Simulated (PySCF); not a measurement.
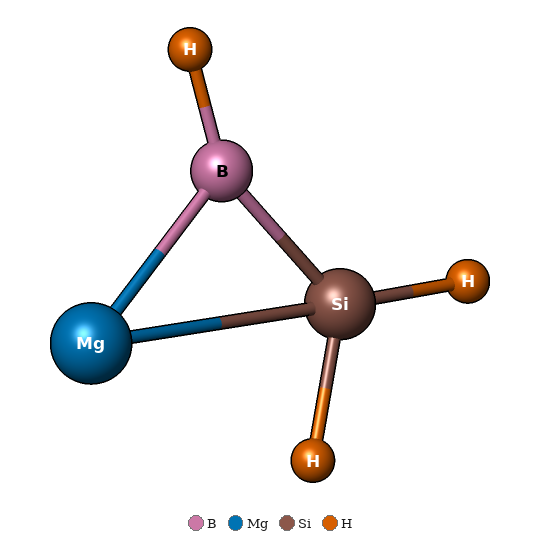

Computed geometry: PBE0-D4/def2-TZVP optimisation. No frequency run is at hand to confirm it as a minimum. Level of theory: RHF-CCSD(T), frozen core/def2-TZVPP, density fitting (PySCF 2.14.0).

Give the T1 diagnostic at this level.

0.015.

Cost: the CCSD(T)/def2-TZVPP run behind this (6 atoms in its input) took 2.7 min of wall time on 2 threads of Arm Neoverse V1. The host was shared with other jobs.
